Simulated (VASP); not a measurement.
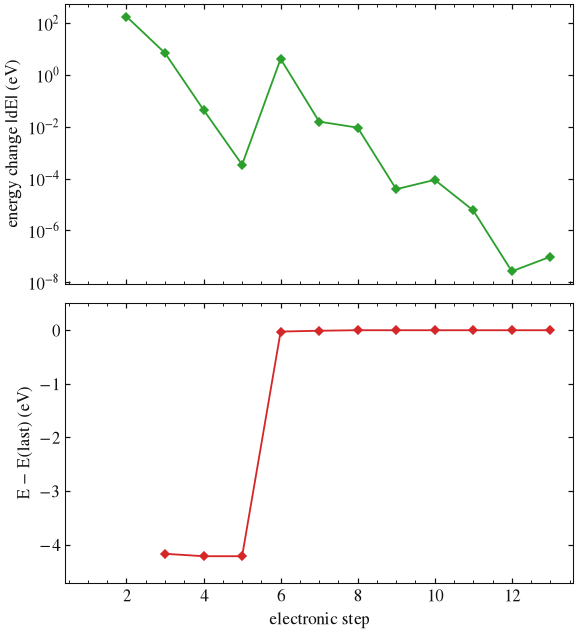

The plot shows the electronic steps of a calculation: energy change |dE|, free energy less its last value. The first two energies lie far off the scale and aren't drawn.

SiO₂ (6 atoms in the cell), run with VASP.

INCAR
```
ENCUT = 520.000000
SIGMA = 0.010000
EDIFF = 1.00e-07
GGA = PS
PREC = Accurate
IBRION = -1
ISIF = 2
ISMEAR = 0
NBANDS = 25
NSW = 0
LCHARG = .FALSE.
LWAVE = .FALSE.
LREAL = .FALSE.
LASPH = .FALSE.
NELM = 85
```

KPOINTS
```
KPOINTS created by Atomic Simulation Environment
0
Gamma
6 6 10
0 0 0
```

POSCAR
```
Si O
 1.0000000000000000
     4.1851888035665503    0.0000000000000000   -0.0000000000000000
    -0.0000000000000000    4.1851888035665503   -0.0000000000000000
    -0.0000000000000000   -0.0000000000000000    2.6688398892931899
 Si  O
   2   4
Cartesian
  0.0000000000000000  0.0000000000000000  0.0000000000000000
  2.0925944017832747  2.0925944017832747  1.3344199446465950
  1.2810905169717908  1.2810905169717908 -0.0000000000000000
  0.8115038848114841  3.3736849187550662  1.3344199446465950
  3.3736849187550662  0.8115038848114841  1.3344199446465950
  2.9040982865947589  2.9040982865947589 -0.0000000000000000
```

Did the calculation converge?

It converged, after 13 steps. The energy change falls unevenly and jumps up by a factor of two or more 3 times on the way down, most sharply at step 6 (by about 4 orders of magnitude). The jump at step 6 comes where the charge density, held fixed for the first 5 steps, starts to be updated.

Read the energy change at the first and at the last step drawn.

It starts near 200 and ends near 10⁻⁷ eV.

Cost: the VASP run behind this (6 atoms in its input) needed 26 s on one MPI rank of Intel Xeon Platinum 8488C. Launch command: `mpirun -np 1 vasp_std`. The host was shared, so the time is rough.
